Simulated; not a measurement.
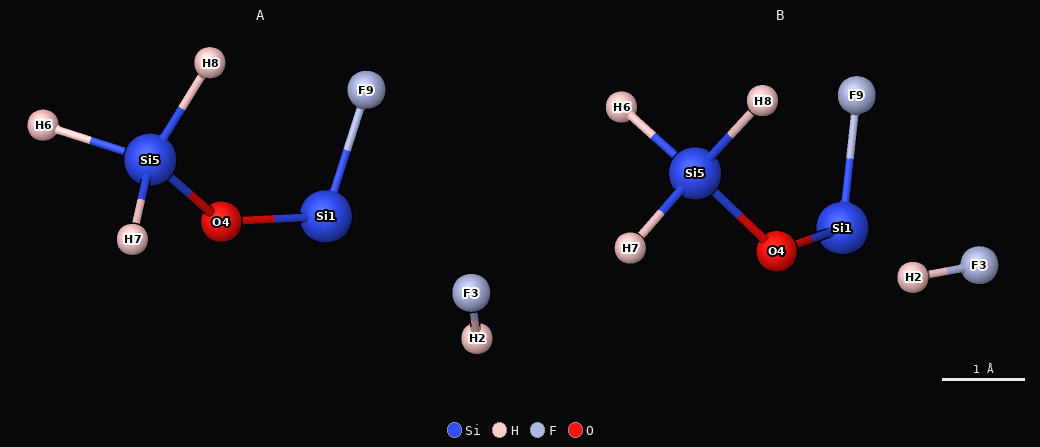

Two geometries of Si₂H₄OF₂, drawn at one scale. One is the start of a relaxation, the other its converged end. A ball-and-stick model, seen from a free direction.

These are results of RKS r2SCAN-D4/def2-SVP, not measurements. Set-up: no spin polarisation; force threshold 0.03 eV/Å; at most 50 steps.

Which of the two is the end point?

Answer. Structure B is the relaxed one. The run was meant to prepare an end point of a later path (reaction) calculation, from a guessed geometry; whether the relaxed structure still is that end point isn't judged here. The energy falls by 0.157 eV in 35 accepted moves (41 points after the start). Largest force component: 0.2 eV/Å at the start, 0.023 eV/Å at the end. The line search rejected the trial steps at points 1, 8, 13, 15, 20, 22 of the run, counted from 0. The forces were under the threshold at step 19 (counted from 0), but the run went on from there. The largest move after the best rigid fit is that of H2, 1.46 Å. Largest moves by element: H 1.46 Å, O 0.62 Å, F 0.61 Å, Si 0.35 Å. Some distances before and after: Si1–F3 2.785 → 2.377 Å, Si1–O4 1.654 → 1.714 Å, H2–F3 0.926 → 0.948 Å, O4–Si5 1.680 → 1.690 Å. Among the angles between lasting bonds that change: Si1–O4–Si5 147.3° → 133.0°, O4–Si1–F9 101.9° → 97.6°. Among other motions, groups turn about O4–Si5 by about 70°, Si1–O4 by about 35°.

Limits of the set-up: the start holds two separate molecules, 2.7 Å apart at their closest, whose relative position is a soft coordinate.

The r2SCAN-D4/def2-SVP relaxation behind this (9 atoms in its input) took 79 s on 4 threads of Arm Neoverse V1, with a peak memory of 0.17 GiB. Launch command: `dft run input.yaml --threads 4 --pin off --max-ram 5120MiB --backend cpu --events-out ev --progress --plain --runs-dir out`. The host was shared, so the time is rough. The program was a development build.
